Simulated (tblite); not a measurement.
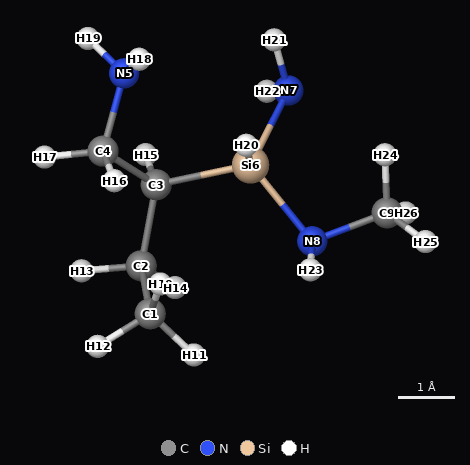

Fig. 1: The input geometry (ball-and-stick view, seen on its broad side; atoms are numbered from 1 in the order of the input). Bond lengths as drawn: C–C 1.51 to 1.52 Å, C–H 1.08 to 1.15 Å, C–N 1.45 to 1.46 Å, C–Si 1.84 Å, H–N 1.02 to 1.06 Å, H–Si 1.47 Å and N–Si 1.78 to 1.80 Å.

## Geometry relaxation of C5H17N3Si (part 1 of 3)

System: C5H17N3Si.
Method: GFN2-xTB geometry optimisation, gas phase (tblite 0.8.0).

It belongs to a series of runs on one base structure; here: H on C replaced by CH2NH2.

### The input
```
{"job": {"kind": "relax", "xc": "GFN2-xTB", "basis": "xTB"}, "charge": 0, "multiplicity": 1}
C     -1.854300    -1.594100     0.541400
C     -1.624200    -0.825100    -0.744600
C     -0.832800     0.445100    -0.554000
C     -1.534200     1.440000     0.353500
N     -0.657300     2.604800     0.433400
Si     0.852700     0.183000     0.131300
N      2.033000     1.096300    -0.868600
N      1.368800    -1.520100     0.111400
C      2.816400    -1.559300     0.070500
H     -1.521800    -1.095200     1.458900
H     -1.395000    -2.593600     0.388200
H     -2.960000    -1.771900     0.659100
H     -2.643900    -0.526900    -1.093000
H     -1.173500    -1.478300    -1.504300
H     -0.763300     0.948500    -1.549500
H     -1.590300     0.944300     1.385800
H     -2.541700     1.717500     0.049800
H     -0.350000     2.809500     1.381600
H     -1.003000     3.395000    -0.129200
H      0.854300     0.645600     1.529500
H      2.120800     2.073000    -0.455100
H      1.709500     1.156900    -1.852600
H      1.104200    -1.915200     1.048900
H      3.163300    -0.550300     0.347900
H      3.232600    -2.245700     0.836400
H      3.168700    -1.761200    -0.933600
```

The first line tells a small driver script what to run in tblite; the rest is the geometry in Å.

Machine: 1 CPU thread, shared host.

Launch command:
```bash
OMP_NUM_THREADS=1 python <driver script> task.json out
```

### Log
```
step      E/eV     max force
  0    -811.90824    1.891
  1    -812.23829    0.804
  2    -812.34488    0.687
  3    -812.44233    0.939
  4    -812.51851    0.759
  5    -812.56761    0.355
  6    -812.59756    0.373
  7    -812.62893    0.560
  8    -812.65726    0.493
  9    -812.68367    0.353
 10    -812.70571    0.256
 11    -812.72225    0.319
 12    -812.73556    0.292
 13    -812.74754    0.223
 14    -812.76013    0.250
 15    -812.77548    0.372
 16    -812.79192    0.474
 17    -812.80276    0.467
 18    -812.81478    0.325
 19    -812.82419    0.203
 20    -812.84358    0.292
 21    -812.85204    0.306
 22    -812.86384    0.240
 23    -812.87260    0.202
 24    -812.88498    0.239
 25    -812.89661    0.271
 26    -812.90456    0.283
 27    -812.91080    0.412
 28    -812.91998    0.207
 29    -812.93491    0.400
 30    -812.94653    0.471
 31    -812.95962    0.345
 32    -812.97126    0.242
 33    -812.98056    0.420
 34    -812.99028    0.539
 35    -812.99879    0.241
 36    -813.00902    0.191
 37    -813.01632    0.217
 38    -813.02597    0.191
 39    -813.03365    0.193
 40    -813.04172    0.226
 41    -813.04937    0.226
 42    -813.05567    0.367
 43    -813.06340    0.200
 44    -813.07133    0.197
 45    -813.07677    0.231
 46    -813.08270    0.227
 47    -813.08702    0.139
 48    -813.09053    0.090
 49    -813.09293    0.095
 50    -813.09486    0.113
 51    -813.09641    0.070
 52    -813.09763    0.079
 53    -813.09873    0.091
 54    -813.09983    0.080
 55    -813.10098    0.076
 56    -813.10221    0.071
 57    -813.10360    0.103
 58    -813.10505    0.089
 59    -813.10644    0.086
 60    -813.10784    0.080
 61    -813.10955    0.107
 62    -813.11161    0.135
 63    -813.11365    0.100
 64    -813.11522    0.073
 65    -813.11648    0.096
 66    -813.11775    0.107
 67    -813.11951    0.123
 68    -813.12169    0.106
 69    -813.12361    0.096
 70    -813.12517    0.102
 71    -813.12696    0.112
 72    -813.12882    0.095
 73    -813.13035    0.064
 74    -813.13116    0.058
 75    -813.13172    0.062
 76    -813.13230    0.063
 77    -813.13316    0.052
 78    -813.13375    0.048
 79    -813.13415    0.039
 80    -813.13448    0.036
 81    -813.13489    0.042
 82    -813.13542    0.051
 83    -813.13601    0.060
 84    -813.13664    0.056
 85    -813.13734    0.069
 86    -813.13817    0.085
 87    -813.13911    0.103
 88    -813.14011    0.093
 89    -813.14120    0.066
 90    -813.14258    0.083
 91    -813.14437    0.116
 92    -813.14650    0.125
 93    -813.14864    0.130
 94    -813.14989    0.117
 95    -813.15080    0.204
 96    -813.15308    0.088
 97    -813.15500    0.074
 98    -813.16255    0.145
 99    -813.16724    0.235
100    -813.17539    0.211
101    -813.17563    0.414
102    -813.18523    0.189
103    -813.18976    0.123
104    -813.19558    0.156
105    -813.19899    0.158
106    -813.20447    0.141
107    -813.20761    0.172
108    -813.21157    0.175
109    -813.21644    0.205
110    -813.22117    0.157
111    -813.22505    0.099
112    -813.22820    0.104
113    -813.23033    0.108
114    -813.23262    0.068
115    -813.23405    0.068
116    -813.23462    0.060
117    -813.23523    0.044
118    -813.23593    0.049
119    -813.23633    0.045
120    -813.23664    0.047
121    -813.23695    0.036
122    -813.23730    0.033
123    -813.23768    0.038
124    -813.23812    0.056
125    -813.23859    0.063
126    -813.23909    0.046
127    -813.23962    0.053
128    -813.24017    0.047
129    -813.24070    0.040
130    -813.24115    0.038
131    -813.24155    0.042
132    -813.24195    0.044
133    -813.24242    0.051
134    -813.24299    0.059
135    -813.24358    0.043
136    -813.24402    0.037
137    -813.24432    0.035
138    -813.24458    0.032
139    -813.24487    0.034
140    -813.24518    0.035
141    -813.24543    0.029
142    -813.24565    0.036
143    -813.24586    0.033
144    -813.24608    0.041
145    -813.24631    0.039
146    -813.24653    0.045
147    -813.24678    0.041
148    -813.24706    0.056
149    -813.24744    0.065
150    -813.24781    0.043
151    -813.24808    0.028
152    -813.24826    0.031
153    -813.24841    0.033
154    -813.24855    0.026
155    -813.24870    0.025
156    -813.24886    0.031
157    -813.24907    0.041
158    -813.24932    0.047
159    -813.24962    0.036
160    -813.24990    0.036
161    -813.25016    0.033
162    -813.25041    0.035
163    -813.25068    0.037
164    -813.25095    0.036
165    -813.25121    0.037
166    -813.25144    0.028
167    -813.25159    0.025
168    -813.25167    0.028
169    -813.25174    0.024
170    -813.25184    0.018
171    -813.25192    0.022
172    -813.25200    0.021
173    -813.25208    0.016
174    -813.25218    0.018
175    -813.25229    0.022
176    -813.25243    0.025
177    -813.25257    0.023
178    -813.25272    0.023
179    -813.25284    0.025
180    -813.25294    0.020
181    -813.25303    0.019
182    -813.25312    0.026
183    -813.25320    0.019
184    -813.25327    0.019
185    -813.25332    0.018
186    -813.25337    0.017
187    -813.25342    0.016
188    -813.25348    0.018
189    -813.25354    0.013
190    -813.25361    0.017
191    -813.25371    0.022
192    -813.25382    0.022
193    -813.25393    0.018
194    -813.25402    0.014
195    -813.25408    0.016
196    -813.25414    0.018
197    -813.25420    0.016
198    -813.25424    0.014
199    -813.25428    0.012
200    -813.25431    0.014
201    -813.25434    0.017
202    -813.25437    0.014
203    -813.25440    0.010
```

### Trajectory as extended XYZ (Å, eV, eV/Å), 19 of the 204 frames kept, from step=0 to step=203
```
26
Properties=species:S:1:pos:R:3:forces:R:3 step=0 energy=-811.90824
C    -1.8543   -1.5941    0.5414   -0.9450  -1.3780   0.1040
C    -1.6242   -0.8251   -0.7446   -1.2840   0.4090  -0.3670
C    -0.8328    0.4451   -0.5540   -1.1460   0.3310  -1.3580
C    -1.5342    1.4400    0.3535    0.5640  -0.4130   1.5140
N    -0.6573    2.6048    0.4334    0.0730   0.2000  -0.2310
Si    0.8527    0.1830    0.1313    1.6330  -0.1690  -0.3040
N     2.0330    1.0963   -0.8686   -0.9680   0.9740   0.8250
N     1.3688   -1.5201    0.1114   -0.7220   0.3690   1.4920
C     2.8164   -1.5593    0.0705    0.7680   0.5520   0.9690
H    -1.5218   -1.0952    1.4589    0.1560  -0.3490  -0.5010
H    -1.3950   -2.5936    0.3882   -0.1550   0.6490   0.7410
H    -2.9600   -1.7719    0.6591    0.9970   0.0710   0.0810
H    -2.6439   -0.5269   -1.0930    0.6190  -0.1530  -0.2510
H    -1.1735   -1.4783   -1.5043   -0.0590   0.3430   0.2350
H    -0.7633    0.9485   -1.5495    0.0000  -0.3290   0.5120
H    -1.5903    0.9443    1.3858   -0.2090   0.8460  -1.1520
H    -2.5417    1.7175    0.0498   -0.1600  -0.1550  -0.1690
H    -0.3500    2.8095    1.3816   -0.4800   0.4160  -0.5620
H    -1.0030    3.3950   -0.1292    0.3070  -0.4840   0.9050
H     0.8543    0.6456    1.5295    0.3040   0.1080   0.0010
H     2.1208    2.0730   -0.4551   -0.0920  -1.5560  -1.0700
H     1.7095    1.1569   -1.8526    0.4320   0.2020   0.9810
H     1.1042   -1.9152    1.0489   -0.0240   0.1990  -1.4160
H     3.1633   -0.5503    0.3479    0.5690  -0.4690  -0.2090
H     3.2326   -2.2457    0.8364   -0.1890   0.0690  -0.7990
H     3.1687   -1.7612   -0.9336    0.0130  -0.2820   0.0300
26
Properties=species:S:1:pos:R:3:forces:R:3 step=11 energy=-812.72225
C    -1.9207   -1.6586    0.5292    0.0570   0.0310  -0.0820
C    -1.7358   -0.8474   -0.7605    0.1520   0.1410   0.0770
C    -0.9008    0.4223   -0.5482    0.0990  -0.0150   0.0310
C    -1.5402    1.4662    0.3712   -0.0270  -0.0980  -0.1510
N    -0.6369    2.6167    0.4338    0.0060  -0.0370  -0.0020
Si    0.8727    0.2461    0.1732   -0.2630  -0.0520   0.1720
N     1.9848    1.1341   -0.8093    0.0870  -0.0860   0.0950
N     1.4581   -1.3773    0.2000    0.0520   0.0440   0.0280
C     2.8976   -1.5556    0.1126   -0.0090  -0.0380  -0.0510
H    -1.4970   -1.1096    1.3656   -0.0630  -0.0740   0.0480
H    -1.4100   -2.6140    0.4683    0.0550  -0.0460  -0.0360
H    -2.9658   -1.8636    0.7452   -0.0430   0.0800  -0.0340
H    -2.7073   -0.5744   -1.1940    0.0660   0.0160   0.1840
H    -1.2217   -1.4475   -1.5191   -0.0460   0.0010   0.1640
H    -0.8165    0.8968   -1.5346    0.0510  -0.0070   0.1040
H    -1.6396    1.0417    1.3719   -0.1500   0.0410  -0.0250
H    -2.5340    1.7536    0.0093   -0.1020  -0.0280   0.0410
H    -0.4734    2.9075    1.3875   -0.0840   0.0840   0.0000
H    -1.0013    3.4063   -0.0841    0.0220  -0.0340  -0.0230
H     0.9766    0.7800    1.5548   -0.0110   0.0620  -0.1790
H     2.1622    2.0700   -0.4891    0.0220   0.1210  -0.1230
H     1.7818    1.1375   -1.7965    0.0720   0.0950  -0.0090
H     1.0203   -2.0247    0.8392    0.0580   0.0310  -0.2110
H     3.4260   -0.6309    0.3455   -0.0660  -0.0440   0.0090
H     3.2523   -2.3318    0.7865   -0.0440  -0.0690  -0.0330
H     3.1476   -1.8208   -0.9152    0.1090  -0.1170   0.0020
26
Properties=species:S:1:pos:R:3:forces:R:3 step=23 energy=-812.87260
C    -1.9097   -1.6779    0.5790   -0.0120  -0.1110   0.0780
C    -1.7029   -0.8176   -0.6726   -0.0180  -0.1570   0.0200
C    -0.8638    0.4363   -0.4768   -0.1070   0.0580   0.0170
C    -1.6052    1.4737    0.3610    0.0420   0.1710   0.1000
N    -0.7274    2.6346    0.4727    0.0940   0.0720   0.0160
Si    0.9214    0.3068    0.2176    0.0480   0.0030  -0.0850
N     2.0482    1.1936   -0.7656   -0.0580  -0.0120   0.0590
N     1.5278   -1.3025    0.1731   -0.0100  -0.0200  -0.0250
C     2.9349   -1.6294    0.0939   -0.0150  -0.0200  -0.0310
H    -1.5095   -1.2134    1.4768   -0.0620   0.1500  -0.0720
H    -1.4174   -2.6429    0.4878    0.0330  -0.0320  -0.0880
H    -2.9698   -1.8745    0.7267    0.0290   0.0260   0.1200
H    -2.6843   -0.5147   -1.0592    0.0740  -0.0090   0.0130
H    -1.2319   -1.4227   -1.4446    0.0450  -0.0760  -0.0950
H    -0.7601    0.8902   -1.4682    0.0090  -0.0150  -0.0480
H    -1.8131    1.0813    1.3598    0.0890  -0.0330  -0.0240
H    -2.5804    1.7333   -0.0845    0.0720  -0.0580  -0.0350
H    -0.7101    3.0321    1.4009   -0.1610   0.0640   0.0010
H    -0.9679    3.3582   -0.1924   -0.0110  -0.0350   0.0110
H     1.0012    0.9470    1.5343    0.0710  -0.1100   0.1180
H     2.1758    2.1646   -0.5220   -0.0520  -0.0880  -0.1130
H     1.9236    1.1036   -1.7650    0.0870   0.0820   0.1140
H     0.9594   -2.0972    0.4179   -0.0110   0.1130  -0.0940
H     3.5326   -0.7501    0.3202   -0.0900   0.0050   0.0210
H     3.2007   -2.4308    0.7861   -0.0380   0.0690   0.0700
H     3.2069   -1.9589   -0.9137   -0.0490  -0.0380  -0.0470
26
Properties=species:S:1:pos:R:3:forces:R:3 step=34 energy=-812.99028
C    -1.8661   -1.6870    0.6368    0.0250   0.0200   0.0920
C    -1.6472   -0.8255   -0.6107   -0.0510  -0.0150   0.0040
C    -0.8126    0.4498   -0.4385   -0.0120   0.0240  -0.0170
C    -1.5799    1.4879    0.3741   -0.0910   0.0190   0.0000
N    -0.7918    2.7051    0.5594   -0.0020  -0.3480  -0.0710
Si    0.9737    0.3380    0.2276    0.0670  -0.1380   0.0090
N     2.1080    1.2761   -0.7008   -0.1110  -0.0800   0.1260
N     1.4898   -1.2833    0.0181    0.3790   0.3710  -0.0950
C     2.8727   -1.6820    0.0645    0.0000   0.0090  -0.0110
H    -1.4749   -1.1945    1.5183    0.0990   0.0220   0.1070
H    -1.3794   -2.6542    0.5384    0.0540   0.0180   0.0530
H    -2.9247   -1.8778    0.8056    0.0170   0.0340  -0.0220
H    -2.6298   -0.5159   -0.9772   -0.0130  -0.0050  -0.1520
H    -1.1876   -1.4441   -1.3832    0.0050   0.0930  -0.0630
H    -0.7100    0.8539   -1.4514   -0.0560   0.1080  -0.0500
H    -1.8034    1.0810    1.3609    0.0440  -0.0250   0.0520
H    -2.5422    1.6907   -0.1243   -0.1140   0.0400   0.0540
H    -1.1510    3.2423    1.3352   -0.0610   0.0740   0.1400
H    -0.8734    3.2847   -0.2631    0.1240   0.0870  -0.2100
H     1.1034    0.7880    1.6183    0.0060   0.0620  -0.0490
H     2.0951    2.2727   -0.5648   -0.0220   0.0600   0.0430
H     2.1471    1.0789   -1.6905    0.0320  -0.0060   0.0400
H     0.8495   -2.0406   -0.0296   -0.3010  -0.4160  -0.0110
H     3.4553   -0.7807    0.2463    0.0470  -0.1850  -0.0410
H     3.0685   -2.4111    0.8611   -0.0420   0.1180  -0.0310
H     3.1899   -2.1298   -0.8875   -0.0220   0.0590   0.1020
```

The GFN2-xTB geometry optimisation behind this (26 atoms in its input) needed 3.9 s (wall time) on one thread of Arm Neoverse N1, with a peak memory of 0.18 GiB. The machine was shared with other jobs, which can slow a run.
